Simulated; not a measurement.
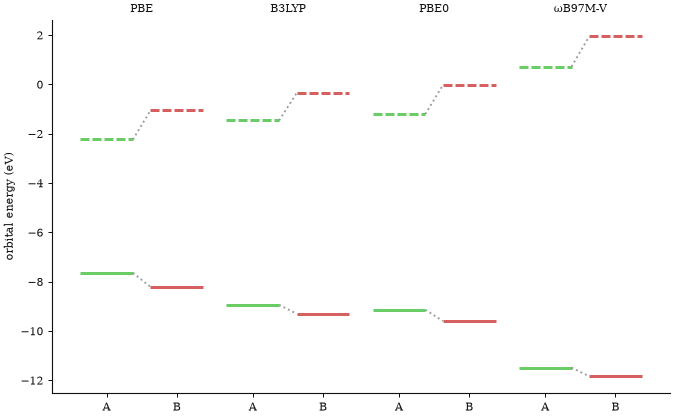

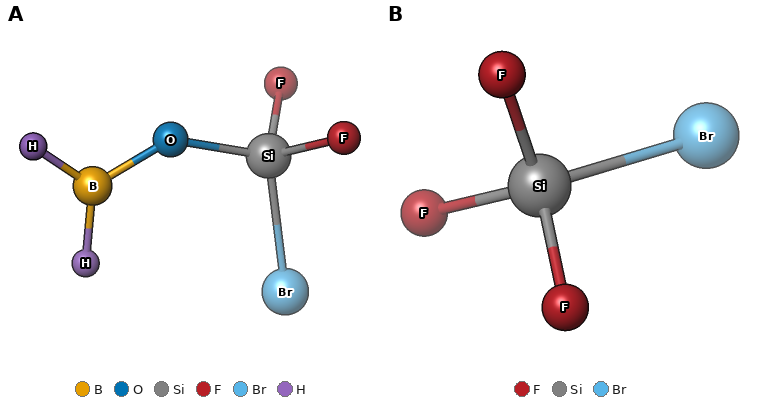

One change: A, BSiH₂OBrF₂ (SMILES BO[Si](F)(F)Br), becomes B, SiBrF₃ (SMILES F[Si](F)(F)Br). BH₂O (bound through O) on Si is replaced by F. HOMO (solid) and LUMO (dashed) computed in def2-TZVPP at PBE0-D4/def2-TZVP geometries, both minima by their frequencies, gas phase. Empty levels above zero depend strongly on the basis.

What does the change do to HOMO and LUMO?

PBE: the HOMO falls by 0.57 eV, the LUMO rises by 1.18 eV, and the separation goes from 5.41 to 7.16 eV. B3LYP: the HOMO falls by 0.36 eV, the LUMO rises by 1.11 eV, and the separation goes from 7.48 to 8.95 eV. PBE0: the HOMO falls by 0.46 eV, the LUMO rises by 1.18 eV, and the separation goes from 7.93 to 9.57 eV. ωB97M-V: the HOMO falls by 0.35 eV, the LUMO rises by 1.22 eV, and the separation goes from 12.21 to 13.78 eV.

Do the functionals agree on the effect?

They agree on the direction for both levels; the HOMO shift lies between −0.57 and −0.35 eV and the LUMO shift between 1.11 and 1.22 eV, while the separations themselves differ by up to 6.8 eV between functionals.

Caveats: one conformer of each flexible molecule.
